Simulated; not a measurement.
**CH$_{3}$NSi: density, localisation and related maps**

The calculation's input:

```
crystal:
  periodic: [false, false, false]
  atoms:
    - { symbol: C, position_ang: [-0.4118, -0.9813, -0.1186] }
    - { symbol: "N", position_ang: [0.7376, -0.8962, 0.2569] }
    - { symbol: Si, position_ang: [-0.025, 0.742, -0.0281] }
    - { symbol: H, position_ang: [-1.0951, -1.7283, -0.3466] }
    - { symbol: H, position_ang: [0.808, 1.363, -1.1135] }
    - { symbol: H, position_ang: [0.0284, 1.4367, 1.3036] }
basis:
  gaussian: { orbitals: cc-pVDZ }
hamiltonian:
  xc: cam_b3lyp
  dispersion: d4
relax:
  f_tol: 0.02
  max_steps: 50
output:
  orbitals: {}
```

Command:

```sh
dft run input.yaml --threads 1 --pin off --max-ram 2048MiB --backend cpu --events-out ev --progress --plain --runs-dir out
```

The fields are those of the relaxed geometry.

All numbers below come from RKS CAM-B3LYP-D4/cc-pVDZ.

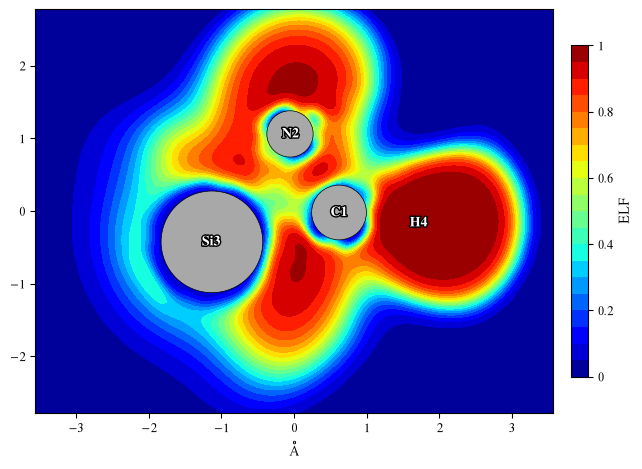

Figure 1. Electron localisation function on the plane of atoms N2, C1 and Si3. Grey discs cover the atomic cores.

### Describe what can be read from this map.

- The section cuts through C, N, Si and H sites.
- C–N (1.27 Å): the ELF peaks at about 0.90 between the atoms (localised, covalent bonding).
- C–Si (1.80 Å): the ELF peaks at about 0.80 between the atoms; localised, covalent bonding.
- Si–N (1.83 Å): the ELF peaks at about 0.80 between the atoms: a polar covalent bond.
- C–H (1.10 Å): the ELF climbs to about 1 towards the hydrogen, as it does in any bond to H (an ordinary covalent bond to hydrogen).
- The ELF also peaks beside N2, away from the bonds: lone-pair regions.

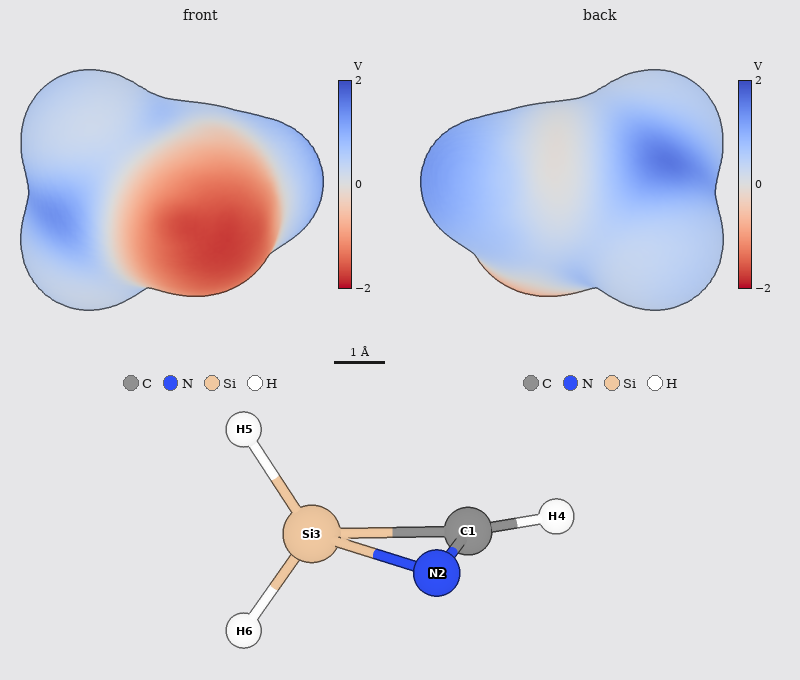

Figure 2. The electrostatic potential painted on the density surface at 0.002 e/bohr³, seen from the front and from behind; red is negative and blue positive. The bare structure is drawn below in the same view.

### Where is the surface potential most negative and most positive?

The most negative region (about −1.7 V) lies over N2, the most positive (about +1.5 V) over Si3. N2 is a likely acceptor of a hydrogen bond.

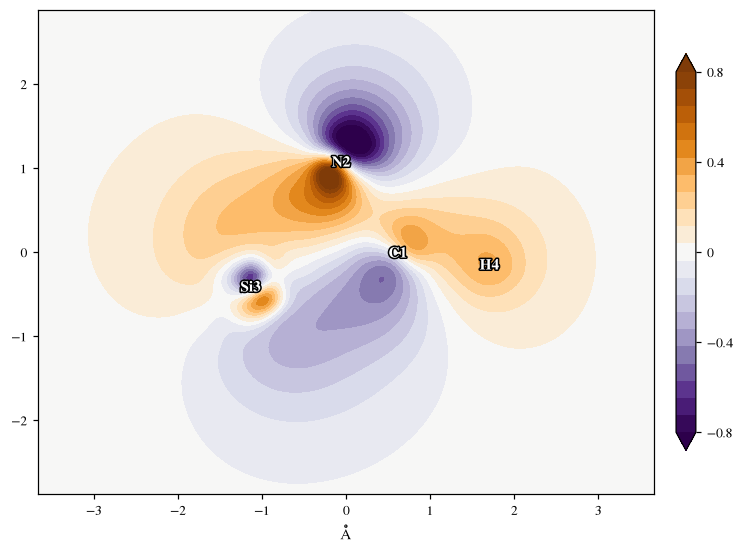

Figure 3. The HOMO on the plane of atoms C1, Si3 and N2 (values in Å⁻³ᐟ²; the overall sign is arbitrary).

### What is the character of this orbital?

Its weight (Hirshfeld) is mainly on N2 (about 40 %), Si3 (about 30 %) and C1 (about 20 %). Its energy is −7.83 eV.

Timing: the CAM-B3LYP-D4/cc-pVDZ relaxation behind this (6 atoms in its input) took 29 s of wall time on one thread of Arm Neoverse N1, with a peak memory of 0.13 GiB. The host was shared with other jobs. The program was a development build.
